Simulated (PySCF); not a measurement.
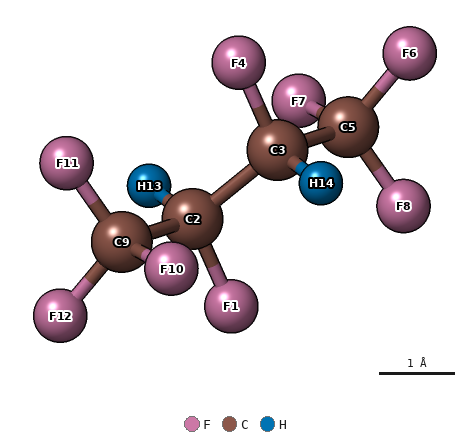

Fig. 1: The structure as given in the input (ball-and-stick view, seen at a tilt; atoms are numbered from 1 in the order of the input).

## C$_{4}$H$_{2}$F$_{8}$: NMR shielding calculation

System: C$_{4}$H$_{2}$F$_{8}$.
Method: GIAO B3LYP/pcSseg-1 NMR shielding, non-relativistic, IEF-PCM methanol (PySCF 2.14.0).

The geometry comes from this level: GFN2-xTB. Figures and captions count atoms from 1; the log counts them from 0 in places.

**Log**
```
final grid: 148408 points
cycle   1  E = -951.9956827642  dE =  2.093e+00  |g| = 1.418e+00  |ddm| = 3.319e+00
cycle   2  E = -951.5083065396  dE =  4.874e-01  |g| = 2.329e+00  |ddm| = 1.824e+00
cycle   3  E = -952.3115043340  dE = -8.032e-01  |g| = 7.765e-02  |ddm| = 1.184e+00
cycle   4  E = -952.3119372308  dE = -4.329e-04  |g| = 6.219e-02  |ddm| = 7.802e-02
cycle   5  E = -952.3125891159  dE = -6.519e-04  |g| = 1.184e-02  |ddm| = 3.761e-02
cycle   6  E = -952.3126058927  dE = -1.678e-05  |g| = 3.279e-03  |ddm| = 7.271e-03
cycle   7  E = -952.3126076665  dE = -1.774e-06  |g| = 4.302e-04  |ddm| = 2.413e-03
cycle   8  E = -952.3126076920  dE = -2.552e-08  |g| = 2.313e-04  |ddm| = 3.611e-04
converged SCF energy = -952.3126076920

GIAO shielding tensors (ppm)
atom      isotropic    diamagn.    paramagn.     s11        s22        s33       span
  0 F      411.600     473.665     -62.064    390.970    392.929    450.902     59.933
  1 C       90.480     245.806    -155.326     71.119     75.458    124.863     53.744
  2 C       90.490     245.879    -155.389     71.110     75.473    124.887     53.777
  3 F      411.560     473.677     -62.118    390.938    392.909    450.832     59.894
  4 C       48.467     242.327    -193.860     44.141     46.459     54.801     10.660
  5 F      260.837     469.300    -208.463    178.816    261.176    342.519    163.703
  6 F      269.746     475.324    -205.578    189.565    274.079    345.594    156.029
  7 F      254.385     473.545    -219.160    176.235    255.791    331.129    154.893
  8 C       48.456     242.673    -194.217     44.137     46.448     54.784     10.646
  9 F      269.749     474.110    -204.361    189.563    274.114    345.570    156.006
 10 F      254.405     473.810    -219.405    176.252    255.795    331.168    154.916
 11 F      260.824     469.963    -209.138    178.789    261.141    342.543    163.754
 12 H       26.132      29.367      -3.235     24.417     26.484     27.497      3.080
 13 H       26.132      28.741      -2.609     24.418     26.479     27.498      3.080
```

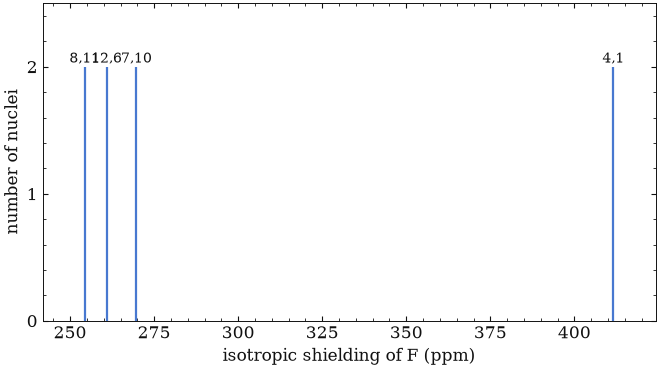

Fig. 2: Isotropic shieldings of the fluorine nuclei in this fixed geometry, labelled by atom number; shielding grows to the right, so chemical shift grows to the left. The least shielded is F8 (254.4 ppm), the most shielded F1 (411.6 ppm).

This output came from the following input.

**Input file**
```
{"job": {"xc": "B3LYP", "basis": "pcSseg-1", "solvent": "methanol", "scf": {"conv": 1e-06}, "kind": "nmr", "pop": false}, "charge": 0, "multiplicity": 1}
F     -0.108494    -1.704405    -0.276999
C     -0.430555    -0.383924    -0.326538
C      0.430442     0.384831     0.689074
F      0.109645     1.705571     0.638603
C      1.934671     0.243831     0.364387
F      2.653830     1.106240     1.076278
F      2.188239     0.471891    -0.925587
F      2.375524    -0.979383     0.651879
C     -1.934870    -0.244545    -0.001345
F     -2.187828    -0.475036     1.288311
F     -2.376762     0.978859    -0.286658
F     -2.653614    -1.106198    -0.714663
H     -0.258118    -0.022457    -1.350592
H      0.257212     0.024252     1.713307
```

The first line tells a small driver script what to run in PySCF; the rest is the geometry in Å.

Launched with:
```bash
OMP_NUM_THREADS=1 python <driver script> task.json out
```

**Results in brief**

| quantity | value |
| --- | --- |
| outcome | converged |
| total energy | −952.312608 hartree |
| HOMO | −10.04 eV |
| LUMO | 0.41 eV |
| dipole moment | 0.00 D |
| isotropic shielding, F | 254.4 to 411.6 ppm |
| isotropic shielding, C | 48.5 to 90.5 ppm |
| isotropic shielding, H | 26.1 ppm |
| hardware | 1 CPU thread, shared host |
| wall time | 32 s |
| peak memory | 1.4 GiB |

Hardware used: one thread of Arm Neoverse V1. The machine was shared with other jobs.
